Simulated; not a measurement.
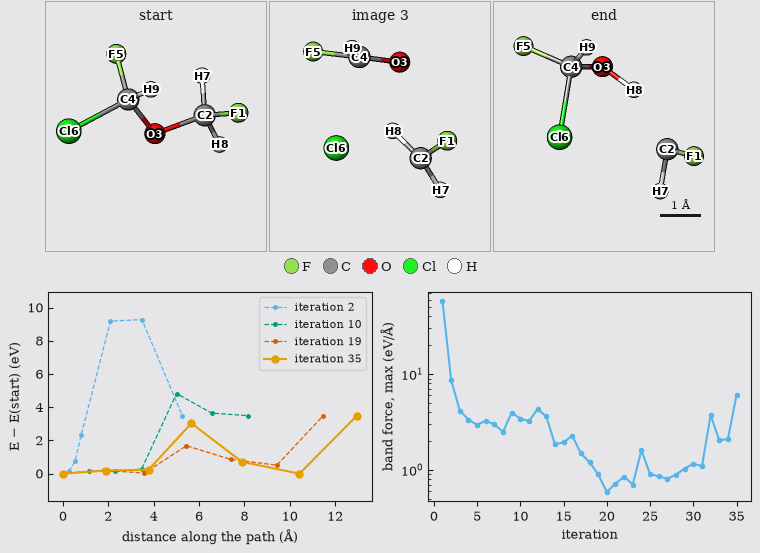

NEB run on C₂H₃ClF₂O. Images are numbered from 0 (start) to 6 (end). The plot follows the band through its iterations. A ball-and-stick model, seen at a tilt.

All numbers below come from UKS PBE0/6-31G*. Settings: 5 movable images; climbing image; force threshold 0.05 eV/Å; iteration limit 35; starting path through a guess of the saddle point.

Q: Judge this run.

A: The result isn't final. The band hadn't converged when the run stopped after 35 iterations. The largest component of the band force went from 58 to 6.1 eV/Å. The largest force component is 0.01 eV/Å at the start and 0.61 eV/Å at the end; unless such forces sit on atoms held in place, that end is no minimum, and the barrier measured from it can be far off. The first iteration put the highest image at 23.74 eV. Relative to the start the highest point is image 6 at +3.49 eV and the end lies at +3.49 eV, but the profile dips to 0.00 eV at image 5 on the way, so there may be an intermediate minimum, or an end is no minimum.

Cost: 13 min on 2 threads of Arm Neoverse V1 (shared host), peak memory 0.34 GiB.
